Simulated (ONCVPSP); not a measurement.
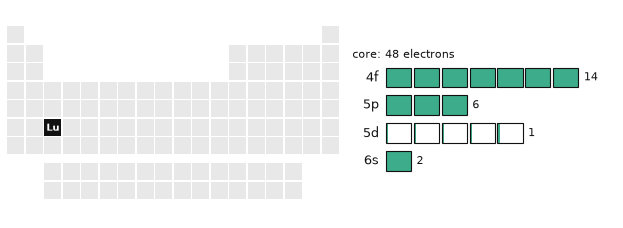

Left, the place of lutetium in the periodic table; right, the valence shells of the reference configuration: a box for each of the 2l + 1 orbitals, shaded by the share of the shell that is filled, with the electron count at the right.

Pseudopotential generation: Lu (part 1 of 2)

System: lutetium (Lu, Z = 71), core [Kr] 4d10 5s2, reference valence 4f14 5p6 5d1 6s2, valence charge 23.
Method: ONCV potential, PBE, fully relativistic, made with ONCVPSP 4.0.1.

The input:
```
# ATOM AND REFERENCE CONFIGURATION
# atsym  z   nc   nv     iexc    psfile
  Lu 71.00   10    4        4      upf
#
#   n    l    f
    1    0    2.00
    2    0    2.00
    2    1    6.00
    3    0    2.00
    3    1    6.00
    3    2   10.00
    4    0    2.00
    4    1    6.00
    4    2   10.00
    5    0    2.00
    4    3   14.00
    5    1    6.00
    5    2    1.00
    6    0    2.00
#
# PSEUDOPOTENTIAL AND OPTIMIZATION
# lmax
    3
#
#   l,   rc,      ep,       ncon, nbas, qcut
    0    3.35    0.00    4    7    1.80
    1    1.55    0.00    5    8    5.60
    2    2.05    0.00    3    6    4.60
    3    1.15    0.00    4    9   14.30
#
# LOCAL POTENTIAL
# lloc, lpopt,  rc(5),   dvloc0
    3    5    1.15    0.00
#
# VANDERBILT-KLEINMAN-BYLANDER PROJECTORs
# l, nproj, debl
    0    1    0.90
    1    2    0.70
    2    2    2.30
    3    0    4.00
#
# MODEL CORE CHARGE
# icmod, fcfact, rcfact
    3    2.25    0.98
#
# LOG DERIVATIVE ANALYSIS
# epsh1, epsh2, depsh
   -3.00    5.00    0.02
#
# OUTPUT GRID
# rlmax, drl
    6.00    0.01
#
# TEST CONFIGURATIONS
# ncnf
    4
# nvcnf
#   n    l    f
    4
    4    3   14.00
    5    1    6.00
    5    2    1.00
    6    0    1.00
#
    4
    4    3   14.00
    5    1    6.00
    5    2    1.00
    6    0    0.00
#
    4
    4    3   14.00
    5    1    6.00
    5    2    0.00
    6    0    0.00
#
    4
    4    3   13.00
    5    1    6.00
    5    2    1.00
    6    0    2.00
#
```

Hardware: 1 CPU thread, shared host.

Run as:
```bash
oncvpspr.x < Lu.dat > Lu.out
```

The program's output (extracts):
```
ONCVPSP  (Optimized Norm-Conservinng Vanderbilt PSeudopotential)
relativistic version 4.0.1

#   n    l    f        energy (Ha)
    1    0    2.00    -2.3212540D+03
    2    0    2.00    -3.9487895D+02
    2    1    6.00    -3.3578295D+02    -3.7685462D+02
    3    0    2.00    -8.9484129D+01
    3    1    6.00    -7.2760153D+01    -8.1520706D+01
    3    2   10.00    -5.7350016D+01    -5.9262378D+01
    4    0    2.00    -1.7813609D+01
    4    1    6.00    -1.2579406D+01    -1.4572433D+01
    4    2   10.00    -6.8920827D+00    -7.2558850D+00
    5    0    2.00    -2.2388687D+00
    4    3   14.00    -3.2782712D-01    -3.8376930D-01
    5    1    6.00    -1.0918315D+00    -1.3445209D+00
    5    2    1.00    -5.9932637D-02    -7.1585455D-02
    6    0    2.00    -1.7126999D-01

Reference configufation results
  iterations    37
  all-electron total energy (Ha)   -1.45810882D+04

Begin loop to  construct optimized pseudo wave functions
and semi-local pseudopoentials for all angular momenta

Calculating optimized projector #   1

 for l=   0

    Fraction of norm inside rc  0.466467
    Optimizing pswf for qcut=   1.81 a_B^-1,  ecut=   1.63 Ha
    Residual kinetic energy error=  3.18D-03 Ha

    Energy error per electron        Cutoff
         Ha          eV             Ha
         0.01000     0.27211        1.16
         0.00100     0.02721        3.63
         0.00010     0.00272        9.44
         0.00001     0.00027       11.57

WARNING wellstate: negative energy specified for n= 6 l=  1
WARNING scattering state with energy  0.25000000
WARNING will be used for the first projector

   Wellstate for l =  1  n =  6 kap= -2
     eigenvalue =   0.2500
     asymptotic potential =   0.7500
     half-point radius =  4.1593

Calculating optimized projector #   1

 for l=   1

    Fraction of norm inside rc  0.647529
    Optimizing pswf for qcut=   5.60 a_B^-1,  ecut=  15.69 Ha
    Residual kinetic energy error=  8.80D-03 Ha

    Energy error per electron        Cutoff
         Ha          eV             Ha
         0.01000     0.27211       15.20
         0.00100     0.02721       62.64
         0.00010     0.00272       79.04
         0.00001     0.00027       88.28

Calculating optimized projector #   2

 for l=   1

    Fraction of norm inside rc  0.084128
    Optimizing pswf for qcut=   5.60 a_B^-1,  ecut=  15.69 Ha
    Residual kinetic energy error=  2.50D-03 Ha

    Energy error per electron        Cutoff
         Ha          eV             Ha
         0.01000     0.27211        6.78
         0.00100     0.02721       18.93
         0.00010     0.00272       54.06
         0.00001     0.00027       90.02

   Wellstate for l =  1  n =  6 kap=  1
     eigenvalue =  -0.6445

Calculating optimized projector #   1

 for l=   1

    Fraction of norm inside rc  0.733748
    Optimizing pswf for qcut=   5.60 a_B^-1,  ecut=  15.69 Ha
    Residual kinetic energy error=  8.54D-03 Ha

    Energy error per electron        Cutoff
         Ha          eV             Ha
         0.01000     0.27211       14.67
         0.00100     0.02721       64.67
         0.00010     0.00272       80.19
         0.00001     0.00027       89.42

Calculating optimized projector #   2

 for l=   1

    Fraction of norm inside rc  0.074723
    Optimizing pswf for qcut=   5.60 a_B^-1,  ecut=  15.69 Ha
    Residual kinetic energy error=  2.27D-03 Ha

    Energy error per electron        Cutoff
         Ha          eV             Ha
         0.01000     0.27211        7.06
         0.00100     0.02721       19.05
         0.00010     0.00272       47.56
         0.00001     0.00027       75.28

   Wellstate for l =  2  n =  7 kap= -3
     eigenvalue =   2.2401
     asymptotic potential =   2.7401
     half-point radius =  3.9487

Calculating optimized projector #   1

 for l=   2

    Fraction of norm inside rc  0.320973
    Optimizing pswf for qcut=   4.60 a_B^-1,  ecut=  10.56 Ha
    Residual kinetic energy error=  3.38D-04 Ha

    Energy error per electron        Cutoff
         Ha          eV             Ha
         0.01000     0.27211        6.88
         0.00100     0.02721        9.38
         0.00010     0.00272       16.85
         0.00001     0.00027       33.86

Calculating optimized projector #   2

 for l=   2

    Fraction of norm inside rc  0.130568
    Optimizing pswf for qcut=   4.60 a_B^-1,  ecut=  10.56 Ha
    Residual kinetic energy error=  3.88D-03 Ha

    Energy error per electron        Cutoff
         Ha          eV             Ha
         0.01000     0.27211        9.26
         0.00100     0.02721       12.27
         0.00010     0.00272       23.06
         0.00001     0.00027       37.80

   Wellstate for l =  2  n =  7 kap=  2
     eigenvalue =   2.2284

Calculating optimized projector #   1

 for l=   2

    Fraction of norm inside rc  0.359734
    Optimizing pswf for qcut=   4.60 a_B^-1,  ecut=  10.56 Ha
    Residual kinetic energy error=  5.02D-04 Ha

    Energy error per electron        Cutoff
         Ha          eV             Ha
         0.01000     0.27211        7.25
         0.00100     0.02721        9.78
         0.00010     0.00272       22.40
         0.00001     0.00027       41.11

Calculating optimized projector #   2

 for l=   2

    Fraction of norm inside rc  0.132434
    Optimizing pswf for qcut=   4.60 a_B^-1,  ecut=  10.56 Ha
    Residual kinetic energy error=  4.98D-03 Ha

    Energy error per electron        Cutoff
         Ha          eV             Ha
         0.01000     0.27211        9.59
         0.00100     0.02721       12.88
         0.00010     0.00272       28.71
         0.00001     0.00027       39.12

Calculating optimized projector #   1

 for l=   3

    Fraction of norm inside rc  0.867553
    Optimizing pswf for qcut=  14.31 a_B^-1,  ecut= 102.43 Ha
    Residual kinetic energy error=  8.40D-05 Ha

    Energy error per electron        Cutoff
         Ha          eV             Ha
         0.01000     0.27211       82.87
         0.00100     0.02721       92.27
         0.00010     0.00272      102.74
         0.00001     0.00027      267.75

Calculating optimized projector #   1

 for l=   3

    Fraction of norm inside rc  0.877147
    Optimizing pswf for qcut=  14.31 a_B^-1,  ecut= 102.43 Ha
    Residual kinetic energy error=  8.65D-05 Ha

    Energy error per electron        Cutoff
         Ha          eV             Ha
         0.01000     0.27211       83.05
         0.00100     0.02721       92.39
         0.00010     0.00272      102.89
         0.00001     0.00027      263.36

Construct Vanderbilt / Kleinmman-Bylander projectors

B matrix Hermiticity error, ll=  1  kap= -2
   1   2    1.5303D-04

  Orthonormal projector coefficients  2.8442E+01  2.1706E+01

B matrix Hermiticity error, ll=  1  kap=  1
   1   2    1.9059D-04

  Orthonormal projector coefficients  2.6197E+01 -2.2821E+01

B matrix Hermiticity error, ll=  2  kap= -3
   1   2   -1.4197D-04

  Orthonormal projector coefficients  2.6659E+01  5.8435E+00

B matrix Hermiticity error, ll=  2  kap=  2
   1   2   -1.5103D-04

  Orthonormal projector coefficients  1.8918E+01 -9.2367E+00

 Orthonormal scalar projector coefficients, l =  1
  2.6403E+01  8.5220E+00 -3.8419E-01  1.6548E-02

 Orthonormal spin-orbit projector coefficients, l =  1
  3.1135E+01 -1.1229E+00  1.0061E+00  1.6266E-01

 Orthonormal scalar projector coefficients, l =  2
  2.2193E+01  1.3707E+00 -1.9093E-01  1.5233E-03

 Orthonormal spin-orbit projector coefficients, l =  2
  9.2970E+00 -2.5644E-01  6.0498E-02  2.7261E-02

 Orthonormal scalar projector coefficients, l =  3

 Orthonormal spin-orbit projector coefficients, l =  3

Model core correction analysis
  based on d2Exc/dn_idn_j

d2excae - all-electron derivatives

   -1.854067D-02   -6.899012D-03   -1.809695D-03   -8.142441D-04
   -6.898966D-03   -1.791213D-02   -7.843778D-03   -2.273016D-03
   -1.809671D-03   -7.843716D-03   -1.418486D-02   -1.528117D-02
   -8.141917D-04   -2.272655D-03   -1.527886D-02   -2.294862D-02

d2excps - pseudofunction derivatives with no core correction

   -3.913869D-02   -1.207286D-02   -2.573991D-03   -7.232262D-04
   -1.207268D-02   -2.720248D-02   -1.161582D-02   -3.488379D-03
   -2.573918D-03   -1.161583D-02   -1.813881D-02   -1.817931D-02
   -7.231149D-04   -3.487676D-03   -1.817502D-02   -2.611268D-02

rms 2nd derivative error    6.320366E-03

rmatch, rhocmatch    0.6302   71.8767

Teter function model core charge with specified parameters

d2excps - pseudofunction derivatives with core correction

   -3.656047D-02   -1.192087D-02   -2.571112D-03   -7.164616D-04
   -1.192068D-02   -2.719059D-02   -1.161525D-02   -3.487826D-03
   -2.571039D-03   -1.161526D-02   -1.813875D-02   -1.817929D-02
   -7.163501D-04   -3.487123D-03   -1.817500D-02   -2.611259D-02

rms 2nd derivative error    5.789257E-03

Pseudoatom total energy -219.113385

Diagnostic tests using Vanderbilt-Kleinman-Bylander pseudopotentials
  relativistic with J = L +/- 1/2 projectors

   l  kap   rcore       rmatch      e in        delta e    norm test   slope test

   0  -1   3.3643216   3.4664697  -0.1712700  -0.0000003   0.9999998   1.0000050

   1  -2   1.5550988   1.6023150  -1.0918315   0.0000116   1.0001690   1.0002300
   1   1   1.5550988   1.6023150  -1.3445209  -0.0000143   1.0001262   1.0001208
   1  -2   1.5550988   1.6023150   0.2500000   0.0000445   1.0002266   1.0002266
   1   1   1.5550988   1.6023150   0.2027270  -0.0000352   1.0004018   1.0004018

   2  -3   2.0599804   2.1225259  -0.0599326  -0.0000162   0.9999767   0.9994107
   2   2   2.0599804   2.1225259  -0.0715855  -0.0000243   0.9999070   0.9991808
   2  -3   2.0599804   2.1225259   2.2400674   0.0000582   1.0002336   1.0002336
   2   2   2.0599804   2.1225259   2.2252726   0.0002183   0.9999129   0.9999129

   3  -4   1.1530787   1.1880887  -0.3278271  -0.0237372   1.0086864   0.9946629
   3   3   1.1530787   1.1880887  -0.3837693   0.0322050   0.9883961   1.0066782

Diagnostic tests using Vanderbilt-Kleinman-Bylander pseudopotentials
  relativistic with scalar and spin-orbit non-local projectors

   l  kap   rcore       rmatch      e in        delta e    norm test   slope test

   0  -1   3.3643216   3.4664697  -0.1712700  -0.0000003   0.9999998   1.0000050

   1  -2   1.5550988   1.6023150  -1.0918315  -0.0042654   1.0008988   0.9955433
   1   1   1.5550988   1.6023150  -1.3445209  -0.0051942   1.0012834   0.9969717
   1  -2   1.5550988   1.6023150   0.2500000  -0.0086936   1.0010891   1.0010891
   1   1   1.5550988   1.6023150   0.2027270  -0.0093568   1.0008597   1.0008597

   2  -3   2.0599804   2.1225259  -0.0599326  -0.0001004   0.9997650   0.9960153
   2   2   2.0599804   2.1225259  -0.0715855  -0.0001250   0.9997311   0.9966089
   2  -3   2.0599804   2.1225259   2.2400674  -0.0010115   1.0002457   1.0002457
   2   2   2.0599804   2.1225259   2.2252726  -0.0008504   0.9999006   0.9999006

   3  -4   1.1530787   1.1880887  -0.3278271  -0.0237372   1.0086864   0.9946629
   3   3   1.1530787   1.1880887  -0.3837693   0.0322050   0.9883961   1.0066782

Ghost test for J = L + 1/2

 Testing for bound ghosts
   n   l    E NL Schr. Eq   E Basis Diag.   E Cutoff

       0                      -26.882254     11.08  WARNING - GHOST(-)
       0                       -7.802529     11.08  WARNING - GHOST(-)
   1   0       -0.171270       -0.170009     11.08

       1                       -2.543159    125.22  WARNING - GHOST(-)
   2   1       -1.091820       -1.091007    125.22

   3   2       -0.059949       -0.043341     43.16

 Testing for highly-localized positive-energy ghosts
       l    <radius>/rc     E Basis Diag.   E Cutoff

       1        0.986256       66.854721    125.22  WARNING - GHOST(+)

       2        0.313365       11.660339     43.16  WARNING - GHOST(+)

Ghost test for J = L - 1/2

 Testing for bound ghosts
   n   l    E NL Schr. Eq   E Basis Diag.   E Cutoff

       0                      -26.882254     11.08  WARNING - GHOST(-)
       0                       -7.802529     11.08  WARNING - GHOST(-)
   1   0       -0.171270       -0.170009     11.08

       1                       -7.823437    125.22  WARNING - GHOST(-)
   2   1       -1.344535       -1.343961    125.22

   3   2       -0.071610       -0.058154     43.16

 Testing for highly-localized positive-energy ghosts
       l    <radius>/rc     E Basis Diag.   E Cutoff

       1        0.733692       24.055192    125.22  WARNING - GHOST(+)

       2        0.276007        1.687025     43.16  WARNING - GHOST(+)

Test configuration 0

   n   l kap    f        eae           eps        diff
   1   0  -1  2.0000-2321.25399568
   2   0  -1  2.0000 -394.87894584
   2   1  -2  4.0000 -335.78294855
   2   1   1  2.0000 -376.85462257
   3   0  -1  2.0000  -89.48412913
   3   1  -2  4.0000  -72.76015320
   3   1   1  2.0000  -81.52070578
   3   2  -3  6.0000  -57.35001581
   3   2   2  4.0000  -59.26237787
   4   0  -1  2.0000  -17.81360906
   4   1  -2  4.0000  -12.57940568
   4   1   1  2.0000  -14.57243291
   4   2  -3  6.0000   -6.89208265
   4   2   2  4.0000   -7.25588505
   5   0  -1  2.0000   -2.23886868
   4   3  -4  8.0000   -0.32782712   -0.35156428   -2.37E-02
   4   3   3  6.0000   -0.38376930   -0.35156428    3.22E-02
   5   1  -2  4.0000   -1.09183148   -1.09181990    1.16E-05
   5   1   1  2.0000   -1.34452092   -1.34453523   -1.43E-05
   5   2  -3  0.6000   -0.05993264   -0.05994889   -1.62E-05
   5   2   2  0.4000   -0.07158545   -0.07160980   -2.43E-05
   6   0  -1  2.0000   -0.17126999   -0.17127027   -2.79E-07
```

(Continued in part 2.) Outcome of the run: generated, with a ghost state; no spin-orbit splitting in 4f; the pseudo-atom misses its reference levels by up to 0.88 eV (4f).

Timing: the ONCVPSP run behind this took 9.8 s of wall time on one thread (processor not recorded).
